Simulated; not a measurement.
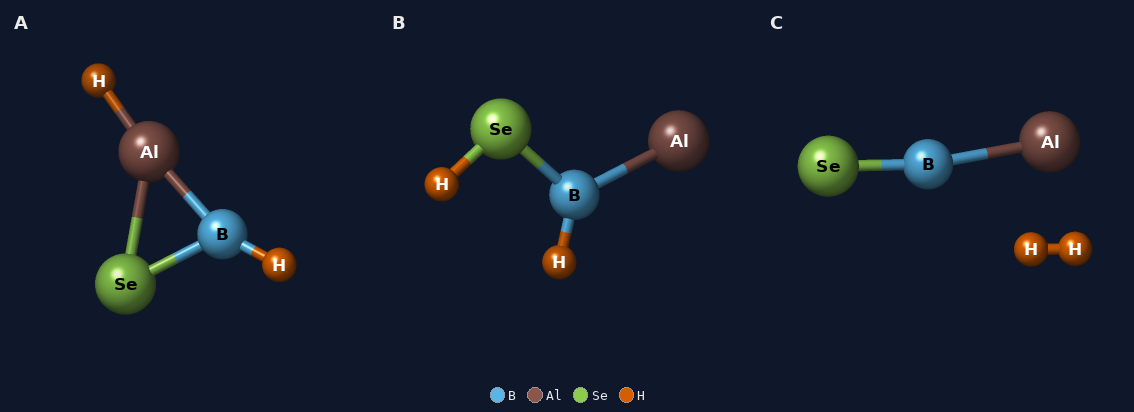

3 stationary structures of one formula. Geometries: PBE0-D4/def2-TZVP. Electronic energies: RHF-CCSD(T) (frozen core)/def2-TZVPP, without zero-point energy. No frequency run is at hand to confirm each as a minimum.

**Which structure is the most stable?**

A is lowest (Cs); B lies 118.3 kJ/mol above it (Cs), C lies 146.1 kJ/mol above it.

Time and hardware: 3 timed runs behind this (CCSD(T)/def2-TZVPP; inputs of 5 atoms) took 16 to 17 s of wall time each, on 2 threads of Intel Xeon Platinum 8259CL. The hosts were shared with other jobs. The program was a development build.
